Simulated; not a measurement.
# Cs and OH on Nb(110), hollow start, 2x2 cell: work function, bands and core levels, part 2 of 4

Wanted: core-level shifts and unfolded surface bands for Cs and OH on Nb(110), hollow start, 2x2 cell. Spin–orbit coupling is left out of the bands throughout.

DFT, PBE, plane-wave PAW, default files, scalar-relativistic.

So far, work function, upper face (eV): step 2 (the clean face) 4.48.

### 3. Relaxing the atoms

System of this step: CsNb16HO. The cell holds 19 atoms: 1 Cs, 1 H, 1 O and 16 Nb. Cell: a = 6.620 Å, b = 5.733 Å, c = 24.672 Å, α = 90.0°, β = 90.0°, γ = 54.7°. It derives from Nb. How the cell was made: adsorbate; added: Cs; second: OH; site: hollow; coverage 0.25 monolayer; cell: 2x2; on one face. Regions: ad, 3 atoms (1 Cs, 1 H and 1 O); L1, 4 atoms (4 Nb); L2, 4 atoms (4 Nb); L3, 4 atoms (4 Nb); rest, 4 atoms (4 Nb). Vacuum lies along c.

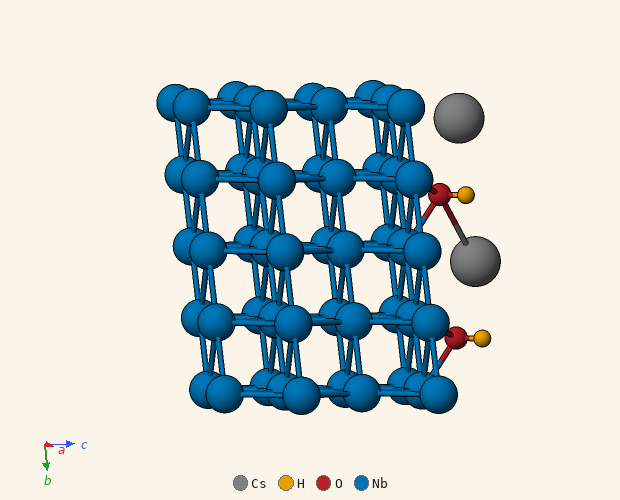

The cell of this step (caesium grey, hydrogen orange, oxygen red, niobium blue). Bonds to atoms that aren't drawn are left out. 1×2×1 cells are drawn. Some periodic images of atoms are drawn too.

The cut or typed positions aren't at rest, and spectra shift with geometry, so the relaxation comes first. 8 atoms are held to stand for the bulk. A dipole correction cancels the field between unlike faces.

input.yaml

```yaml
crystal:
  lattice:
    - [6.62, 0.0, 0.0]
    - [3.31, 4.6810468915, 0.0]
    - [0.0, 0.0, 24.6715703372]
  atoms:
    - { symbol: Cs, position: [0.188074808, 0.125, 0.696006379] }
    - { symbol: H, position: [0.773123437, 0.625, 0.667633641] }
    - { symbol: O, position: [0.690095876, 0.625, 0.635207655] }
    - { symbol: Nb, position: [0.0, 0.0, 0.5885953] }
    - { symbol: Nb, position: [0.5, 0.0, 0.5885953] }
    - { symbol: Nb, position: [0.0, 0.5, 0.5885953] }
    - { symbol: Nb, position: [0.5, 0.5, 0.5885953] }
    - { symbol: Nb, position: [0.75, 0.5, 0.493728073] }
    - { symbol: Nb, position: [0.25, 0.5, 0.493728073] }
    - { symbol: Nb, position: [0.75, 0.0, 0.493728073] }
    - { symbol: Nb, position: [0.25, 0.0, 0.493728073] }
    - { symbol: Nb, position: [0.0, 0.0, 0.398860847] }
    - { symbol: Nb, position: [0.5, 0.0, 0.398860847] }
    - { symbol: Nb, position: [0.0, 0.5, 0.398860847] }
    - { symbol: Nb, position: [0.5, 0.5, 0.398860847] }
    - { symbol: Nb, position: [0.75, 0.5, 0.303993621] }
    - { symbol: Nb, position: [0.25, 0.5, 0.303993621] }
    - { symbol: Nb, position: [0.75, 0.0, 0.303993621] }
    - { symbol: Nb, position: [0.25, 0.0, 0.303993621] }
kpoints:
  mp_grid: { grid: [6, 6, 1] }
scf:
  occupations: { method: fermi_dirac, width: 0.05 }
  n_extra_bands: 15
hamiltonian:
  xc: pbe
  pseudopotentials: { kind: paw }
output:
  forces: true
  write_potential: true
  volumetric_format: []
efield:
  axis: 3
  dipole_correction: true
relax:
  f_tol: 0.03
  max_steps: 45
  constraints: [{ sites: [11, 12, 13, 14, 15, 16, 17, 18] }]
```

The run is started by

```
dft run input.yaml --threads 8 --pin off --max-ram 20480MiB --backend cpu --events-out ev --progress --plain --runs-dir out
```

Numbers of over 12 decimals in the logs are rounded to 6 here.

Output:

```text
[...]
Crystal: 19 atoms, lattice volume = 764.536 Å³
Basis set: ecut = 420 eV, 14975 PW (Γ), exchange–correlation on 90×80×360 points (8 copies of the dense FFT grid, shifted against one another)
Bands: 127, of which v1, the nominal top of the filled ones, is band 112 counted from 1 (111 counted from 0)
Symmetry: 1 space group operations
[...]
k-points: 20 of 36 (time reversal used)
[...]
SCF iter   1: F=—  HF=-79083.992186 eV  |F-HF|=—  |Δ(HF+E_count)|=         —  Δρ=1.13e-2  dr2=2.20e1  ethr=1.77e-3  p=0.358 e·Å  D=8.48e-2 V/Å  ΔV_dip=-2.09 eV  dr2_dipole=2.18e0  V_vac-E_F(+/−)=2.73/4.82 eV  ⟨swp⟩=10.5  Hψ=12573  notcnv=0  defer=5
[...]
SCF iter   7: F=-79083.295644 eV  HF=-79083.295646 eV  |F-HF|=2.24e-6  |Δ(HF+E_count)|=   3.29e-6  Δρ=1.35e-5  dr2=3.73e-6  ethr=1.00e-8  p=0.452 e·Å  D=1.07e-1 V/Å  ΔV_dip=-2.64 eV  dr2_dipole=3.44e-7  V_vac-E_F(+/−)=1.89/4.54 eV  ⟨swp⟩=16.9  Hψ=27537  notcnv=0
WARN: efield: at this solve's end the planar-averaged density reaches 2.55e-5 e/Å³ inside the ramp window [0.9095, 0.0905] (bound 1e-5 e/Å³); the window's nearer edge stands 5.27 Å from this solve's nearest atom along the axis. Its work functions, free energy, forces, stress, dipole, levels and responses can be off, and this figure does not tell by how much. A short vacuum, a low `basis.ecutwfc` or `basis.ecutrho_ratio` and negative occupations (`scf.occupations.method`) can put density there. See the manual's quickstart, § The vacuum guard
SCF 1 converged in 7 iterations: F = -79083.295644 eV  dr2 = 3.73e-6
[...]
relax step   1: F+E_penalty+E_count = -79083.29564394 eV  Δ(F+E_penalty+E_count) = +0.000e0 eV  max|allowed force component| = 2.146e0 eV/Å  Δτ_max = 0.0000 Å  (7 SCF iters, dr2 threshold 2.25e-5 eV, accepted)
[...]
SCF iter   6: F=-79084.291301 eV  HF=-79084.291314 eV  |F-HF|=1.29e-5  |Δ(HF+E_count)|=   7.82e-6  Δρ=3.10e-5  dr2=2.06e-5  ethr=4.46e-8  p=0.482 e·Å  D=1.14e-1 V/Å  ΔV_dip=-2.82 eV  dr2_dipole=3.20e-6  V_vac-E_F(+/−)=1.72/4.53 eV  ⟨swp⟩=15.8  Hψ=27551  notcnv=0
[...]
SCF 2 converged in 6 iterations: F = -79084.291301 eV  dr2 = 2.06e-5
relax step   2: F+E_penalty+E_count = -79084.29130120 eV  Δ(F+E_penalty+E_count) = -9.957e-1 eV  max|allowed force component| = 1.182e0 eV/Å  Δτ_max = 0.1978 Å  (6 SCF iters, dr2 threshold 1.00e-4 eV, accepted)
[...]
SCF iter   5: F=-79084.607254 eV  HF=-79084.607261 eV  |F-HF|=6.45e-6  |Δ(HF+E_count)|=   8.11e-5  Δρ=5.63e-5  dr2=3.56e-5  ethr=3.90e-8  p=0.484 e·Å  D=1.15e-1 V/Å  ΔV_dip=-2.83 eV  dr2_dipole=1.03e-9  V_vac-E_F(+/−)=1.71/4.54 eV  ⟨swp⟩=15.6  Hψ=28203  notcnv=0
[...]
SCF 3 converged in 5 iterations: F = -79084.607254 eV  dr2 = 3.56e-5
relax step   3: F+E_penalty+E_count = -79084.60725447 eV  Δ(F+E_penalty+E_count) = -3.160e-1 eV  max|allowed force component| = 6.272e-1 eV/Å  Δτ_max = 0.1949 Å  (5 SCF iters, dr2 threshold 8.73e-5 eV, accepted)
[... from here on, the SCF cycles and remarks between the steps are left out ...]
relax step   4: F+E_penalty+E_count = -79084.74097529 eV  Δ(F+E_penalty+E_count) = -1.337e-1 eV  max|allowed force component| = 3.043e-1 eV/Å  Δτ_max = 0.1949 Å  (5 SCF iters, dr2 threshold 1.00e-4 eV, accepted)
relax step   5: F+E_penalty+E_count = -79084.80285900 eV  Δ(F+E_penalty+E_count) = -6.188e-2 eV  max|allowed force component| = 1.948e-1 eV/Å  Δτ_max = 0.1949 Å  (6 SCF iters, dr2 threshold 2.18e-5 eV, accepted)
relax step   6: F+E_penalty+E_count = -79084.83535667 eV  Δ(F+E_penalty+E_count) = -3.250e-2 eV  max|allowed force component| = 1.283e-1 eV/Å  Δτ_max = 0.2000 Å  (6 SCF iters, dr2 threshold 8.93e-6 eV, accepted)
relax step   7: F+E_penalty+E_count = -79084.86235115 eV  Δ(F+E_penalty+E_count) = -2.699e-2 eV  max|allowed force component| = 8.942e-2 eV/Å  Δτ_max = 0.1950 Å  (5 SCF iters, dr2 threshold 6.75e-6 eV, accepted)
relax step   8: F+E_penalty+E_count = -79084.88256336 eV  Δ(F+E_penalty+E_count) = -2.021e-2 eV  max|allowed force component| = 7.464e-2 eV/Å  Δτ_max = 0.1908 Å  (6 SCF iters, dr2 threshold 3.47e-6 eV, accepted)
relax step   9: F+E_penalty+E_count = -79084.90030090 eV  Δ(F+E_penalty+E_count) = -1.774e-2 eV  max|allowed force component| = 6.748e-2 eV/Å  Δτ_max = 0.1957 Å  (6 SCF iters, dr2 threshold 2.70e-6 eV, accepted)
relax step  10: F+E_penalty+E_count = -79084.91504621 eV  Δ(F+E_penalty+E_count) = -1.475e-2 eV  max|allowed force component| = 5.447e-2 eV/Å  Δτ_max = 0.1955 Å  (6 SCF iters, dr2 threshold 3.17e-6 eV, accepted)
relax step  11: F+E_penalty+E_count = -79084.92604252 eV  Δ(F+E_penalty+E_count) = -1.100e-2 eV  max|allowed force component| = 5.641e-2 eV/Å  Δτ_max = 0.1968 Å  (6 SCF iters, dr2 threshold 1.93e-6 eV, accepted)
relax step  12: F+E_penalty+E_count = -79084.93462717 eV  Δ(F+E_penalty+E_count) = -8.585e-3 eV  max|allowed force component| = 6.012e-2 eV/Å  Δτ_max = 0.1952 Å  (6 SCF iters, dr2 threshold 2.07e-6 eV, accepted)
relax step  13: F+E_penalty+E_count = -79084.94080656 eV  Δ(F+E_penalty+E_count) = -6.179e-3 eV  max|allowed force component| = 4.821e-2 eV/Å  Δτ_max = 0.1948 Å  (6 SCF iters, dr2 threshold 3.61e-6 eV, accepted)
relax step  14: F+E_penalty+E_count = -79084.94403039 eV  Δ(F+E_penalty+E_count) = -3.224e-3 eV  max|allowed force component| = 7.154e-2 eV/Å  Δτ_max = 0.1978 Å  (7 SCF iters, dr2 threshold 1.49e-6 eV, accepted)
relax step  15: F+E_penalty+E_count = -79084.94512928 eV  Δ(F+E_penalty+E_count) = -1.099e-3 eV  max|allowed force component| = 7.640e-2 eV/Å  Δτ_max = 0.1260 Å  (5 SCF iters, dr2 threshold 3.29e-6 eV, accepted)
relax step  16: F+E_penalty+E_count = -79084.94528631 eV  Δ(F+E_penalty+E_count) = -1.570e-4 eV  max|allowed force component| = 4.822e-2 eV/Å  Δτ_max = 0.0270 Å  (5 SCF iters, dr2 threshold 5.84e-6 eV, accepted)
relax step  17: F+E_penalty+E_count = -79084.94538455 eV  Δ(F+E_penalty+E_count) = -9.824e-5 eV  max|allowed force component| = 1.519e-2 eV/Å  Δτ_max = 0.0132 Å  (4 SCF iters, dr2 threshold 9.27e-7 eV, accepted)
[...]
SCF iter   3: F=-79084.945385 eV  HF=-79084.945385 eV  |F-HF|=1.27e-9  |Δ(HF+E_count)|=   1.88e-8  Δρ=6.68e-7  dr2=9.43e-9  ethr=4.46e-11  p=0.446 e·Å  D=1.05e-1 V/Å  ΔV_dip=-2.60 eV  dr2_dipole=3.73e-10  V_vac-E_F(+/−)=1.92/4.52 eV  ⟨swp⟩=9.8  Hψ=18954  notcnv=0
[...]
SCF 18 converged in 3 iterations: F = -79084.945385 eV  dr2 = 9.43e-9
relax step  18: F+E_penalty+E_count = -79084.94538473 eV  Δ(F+E_penalty+E_count) = -1.788e-7 eV  max|allowed force component| = 1.547e-2 eV/Å  Δτ_max = 0.0000 Å  (3 SCF iters, accepted)
NSCF: frozen V_eff on 20 k-points
[...]
SCF converged after 3 iterations
Free energy (F): -79084.945385 eV
[...]
Internal energy: -79084.769886 eV  (E = F + TS)
E sigma→0 (E₀):  -79084.857635 eV
Entropy (-TS):   -0.175499 eV (-9.237 meV/atom)
Fermi energy:    5.735596 eV
Dipole field:    D = 0.105484 V/Å  (p = 0.445680 e·Å, saw-weighted, corrected)
Work function:   Φ+ = 1.9187 eV (in doubt: plateau slope 1.9e-2 eV/Å)   Φ− = 4.5245 eV
[...]
Vacuum region:   at the solve's end the planar-averaged density reaches 1.36e-4 e/Å³ inside the ramp window [0.9208, 0.1019] (bound 1e-5 e/Å³)
[...]
--- Forces (eV/Å), atoms counted from 1 ---
  atom   1  Cs     0.00105010    -0.00155782     0.00031039
  atom   2  H      0.00030338    -0.00126683    -0.01546541
  atom   3  O      0.00126221     0.00394333     0.01208660
  atom   4  Nb     0.00164727     0.00035061     0.00050412
  atom   5  Nb    -0.00047202    -0.00054771     0.00654381
  atom   6  Nb    -0.00426421    -0.00213733    -0.00122050
  atom   7  Nb     0.00303127    -0.00134196    -0.00396707
  atom   8  Nb     0.00038987     0.00052312    -0.00278038
  atom   9  Nb    -0.00046973     0.00048631     0.00035858
  atom  10  Nb    -0.00090987     0.00175019     0.00113415
  atom  11  Nb    -0.00010959    -0.00142801     0.00200192
  atom  12  Nb    -0.00012057     0.01387360    -0.36314459
  atom  13  Nb    -0.00053379     0.04702101    -0.26684855
  atom  14  Nb    -0.02622284    -0.02376891    -0.48214297
  atom  15  Nb     0.02498452    -0.02347818    -0.48217258
  atom  16  Nb     0.00014671    -0.00282109     0.44954092
  atom  17  Nb     0.00022880     0.00708333     0.42472395
  atom  18  Nb     0.02040436    -0.00839033     0.36015104
  atom  19  Nb    -0.02033450    -0.00825684     0.35979287
  max |Σ_I F_I| component: 5.94e-4 eV/Å
--- Band table (eV; the first three rows and the last of 20) ---
  k-point 0: bands = [... 108 lower, 5.8355, 5.8600, 5.9717, 5.9965, 6.0764, 6.3902, 6.4308, 6.8923, ... 11 higher]
  k-point 1: bands = [... 108 lower, 5.7652, 5.9023, 5.9294, 5.9600, 6.0741, 6.1706, 6.2588, 6.5369, ... 11 higher]
  k-point 2: bands = [... 108 lower, 5.5786, 5.6887, 5.7606, 5.8257, 5.9240, 5.9882, 5.9960, 6.1025, ... 11 higher]
  k-point 19: bands = [... 108 lower, 5.3256, 5.3777, 5.3986, 5.4283, 5.4721, 5.7257, 5.7688, 5.9433, ... 11 higher]
--- Relaxed structure (18 steps of the walk, 18 accepted, 0 SCFs on fresh bases) ---
  F+E_penalty+E_count = -79084.94538473 eV   max|allowed force component| = 1.547e-2 eV/Å
  atoms:
    - { symbol: Cs, position: [0.075688, -0.156676, 0.731037] }
    - { symbol: H, position: [0.694623, 0.608974, 0.682136] }
    - { symbol: O, position: [0.692614, 0.614372, 0.642676] }
    - { symbol: Nb, position: [0.00646471, -0.013324, 0.581844] }
    - { symbol: Nb, position: [0.494192, 0.011319, 0.587558] }
    - { symbol: Nb, position: [0.00660723, 0.499445, 0.587998] }
    - { symbol: Nb, position: [0.493571, 0.499497, 0.588010] }
    - { symbol: Nb, position: [0.749510, 0.500803, 0.494689] }
    - { symbol: Nb, position: [0.250705, 0.498484, 0.492475] }
    - { symbol: Nb, position: [0.749173, 2.7160980075659437e-5, 0.493826] }
    - { symbol: Nb, position: [0.250620, 0.000108356, 0.493826] }
    - { symbol: Nb, position: [0.0, 0.0, 0.398860847] }
    - { symbol: Nb, position: [0.5, 0.0, 0.398860847] }
    - { symbol: Nb, position: [0.0, 0.5, 0.398860847] }
    - { symbol: Nb, position: [0.500000, 0.5, 0.398860847] }
    - { symbol: Nb, position: [0.75, 0.5, 0.303993621] }
    - { symbol: Nb, position: [0.25, 0.5, 0.303993621] }
    - { symbol: Nb, position: [0.750000, 0.0, 0.303993621] }
    - { symbol: Nb, position: [0.25, 0.0, 0.303993621] }
```

It took 3.1 min on 8 threads of AMD EPYC 9B45 (Zen 5), shared host; peak memory 4.2 GiB.

The steps of the relaxation:

| step | energy less that of the first step (eV) | largest force component (eV/Å) |
| --- | --- | --- |
| 1 | 0.0000 | 2.1459 |
| 2 | -0.9957 | 1.1817 |
| 3 | -1.3116 | 0.6272 |
| 4 | -1.4453 | 0.3043 |
| 5 | -1.5072 | 0.1948 |
| 6 | -1.5397 | 0.1283 |
| 7 | -1.5667 | 0.0894 |
| 8 | -1.5869 | 0.0746 |
| 9 | -1.6047 | 0.0675 |
| 10 | -1.6194 | 0.0545 |
| 11 | -1.6304 | 0.0564 |
| 12 | -1.6390 | 0.0601 |
| 13 | -1.6452 | 0.0482 |
| 14 | -1.6484 | 0.0715 |
| 15 | -1.6495 | 0.0764 |
| 16 | -1.6496 | 0.0482 |
| 17 | -1.6497 | 0.0152 |
| 18 | -1.6497 | 0.0155 |

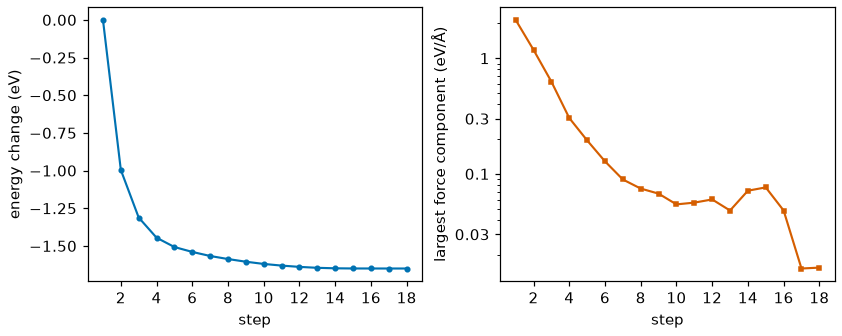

Energy and largest force along the relaxation.

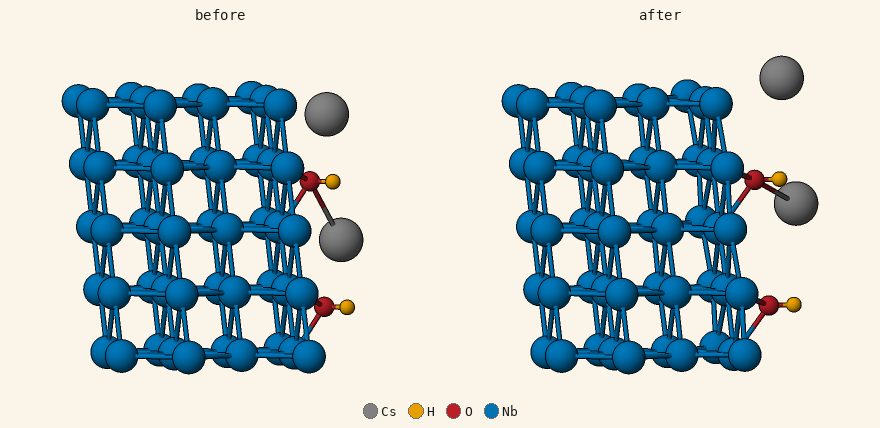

The structure before and after the relaxation, drawn at the same scale. Bonds to atoms that aren't drawn are left out.

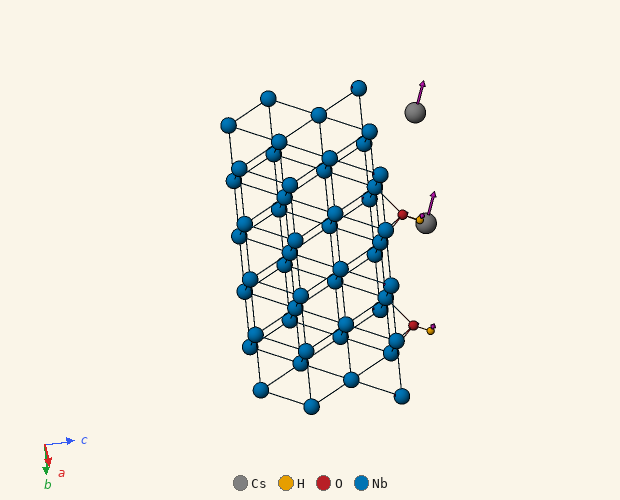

Displacements in the relaxation, scaled; the longest in the cell stands for 2.30 Å. Bonds to atoms that aren't drawn are left out. 1×2×1 cells are drawn. Some periodic images of atoms are drawn too.

The atoms that moved most (Å):

| atom | dx | dy | dz | length |
| --- | --- | --- | --- | --- |
| Cs1 | -1.676 | -1.319 | 0.864 | 2.301 |
| H2 | -0.573 | -0.075 | 0.358 | 0.679 |
| O3 | -0.019 | -0.050 | 0.184 | 0.192 |
| Nb4 | -0.001 | -0.062 | -0.167 | 0.178 |
| Nb5 | -0.001 | 0.053 | -0.026 | 0.059 |
| Nb7 | -0.044 | -0.002 | -0.014 | 0.047 |
| Nb6 | 0.042 | -0.003 | -0.015 | 0.044 |
| Nb9 | 0.000 | -0.007 | -0.031 | 0.032 |

Numbers from this step:

```
free energy               : -79084.9454 eV
energy at zero smearing   : -79084.8576 eV
smearing term TS          : 0.1755 eV
Fermi energy              : 5.736 eV
symmetry operations       : 1
work function, upper face : 1.919 eV
work function, lower face : 4.524 eV
```

The relaxation ends 87 meV an atom lower, with a largest force component of 0.015 eV/Å on the free atoms. Between step 2 and this run (19 atoms) the value for the work function, upper face moves from 4.48 eV to 1.92 eV (-57 %).

(Part 2 of 4 ends here.)

[Logs are printed without paths, hosts, clocks, repeated set-up lines and the standing remarks that a program may print on its own settings, such as how far it seeks lower states.]

[Hosts, paths, dates, database ids (printed as entryN), source tags and the programs' standing remarks are cut or masked in the printed files.]

[Maps of the electrostatic potential energy from the program leave out the sawtooth potential of an applied field or a dipole correction, so their vacuum need not be flat; work functions include it.]
